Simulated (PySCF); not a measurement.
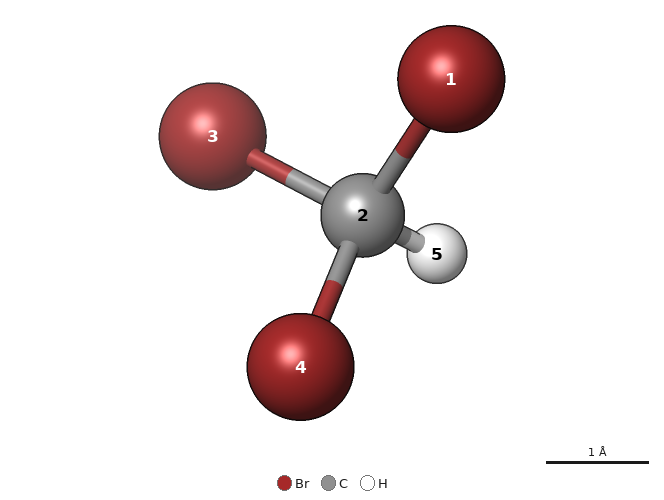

Orthographic view with a scale bar. Computed geometry: GFN2-xTB optimisation. No frequency run is at hand to confirm it as a minimum.

Give an XYZ file in the frame of the picture: x to the right, y up, z towards the viewer, origin at the mean of the atomic positions.

```xyz
5
CHBr3
Br   0.97   1.29   1.01
C    0.10  -0.05  -0.10
Br  -1.38   0.73  -1.09
Br  -0.51  -1.54   0.99
H    0.83  -0.43  -0.81
```

Timing: the TDDFT wB97X-D/def2-SVPD run behind this (5 atoms in its input) needed 23 s (wall time) on one thread (processor not recorded).
